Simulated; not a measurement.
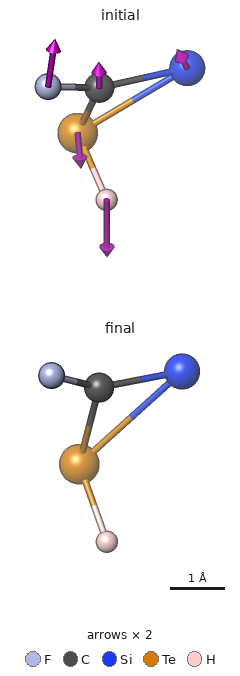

The structure of CHFSiTe before (top) and after (bottom) a relaxation, at one scale. The purple arrows give the displacements, magnified 2 times.

A ball-and-stick model, seen at a tilt.



The calculation used RKS PBE-D4/def2-SVP.

Input file:
```yaml
crystal:
  periodic: [false, false, false]
  atoms:
    - {symbol: F, position_ang: [-0.040183, -1.581552, 0.606458]}
    - {symbol: C, position_ang: [0.369881, -0.363638, 0.320235]}
    - {symbol: Si, position_ang: [1.547055, 1.004400, -0.122979]}
    - {symbol: Te, position_ang: [-0.833432, 0.749538, 0.374254]}
    - {symbol: H, position_ang: [-1.043321, 0.191252, -1.177967]}
basis:
  gaussian: {orbitals: def2-SVP}
hamiltonian: {xc: pbe, dispersion: d4}
relax: {f_tol: 0.03, max_steps: 250}
```

Launched with:
```bash
dft run in.yaml --threads 2 --pin off --events-out ev --progress --plain --max-ram 4352MiB
```

Describe what moved and what it gained.

H5 moves most after the best rigid fit: 0.64 Å. Largest moves by element: H 0.64 Å, F 0.49 Å, Te 0.37 Å, C 0.28 Å, Si 0.26 Å. Near-neighbour distances that change, for instance: F1–Te4 2.473 → 3.111 Å, C2–Te4 1.640 → 2.200 Å, Si3–Te4 2.445 → 2.725 Å, C2–Si3 1.858 → 1.756 Å. Among the angles between lasting bonds that change: C2–Te4–H5 80.4° → 100.1°, Si3–Te4–H5 88.2° → 100.8°, C2–Si3–Te4 42.1° → 53.7°. Over 7 accepted moves (8 points after the start) the energy falls by 5.256 eV. Largest force component: 17 eV/Å at the start, 0.025 eV/Å at the end. The line search rejected the trial step at point 6 of the run, counted from 0.

The run behind this (5 atoms in its input) took 14 s of wall time on 2 threads of Arm Neoverse V1. The host was shared, so the time is rough. The program was a development build.
